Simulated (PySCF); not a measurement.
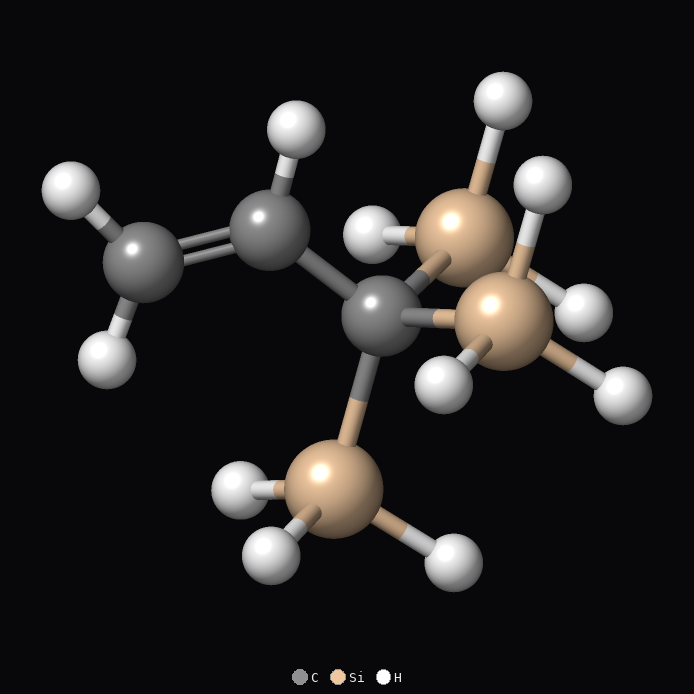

The picture comes from a calculation with PySCF.

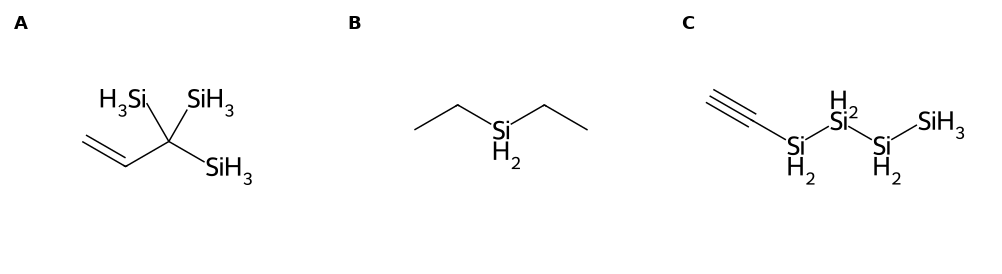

### Which structural formula matches the 3D model?

A, `C=CC([SiH3])([SiH3])[SiH3]`.

Time and hardware: 3 timed runs behind this (inputs of 16 to 18 atoms) needed 32 s to 1.7 min of wall time each, on one thread (processor not recorded).
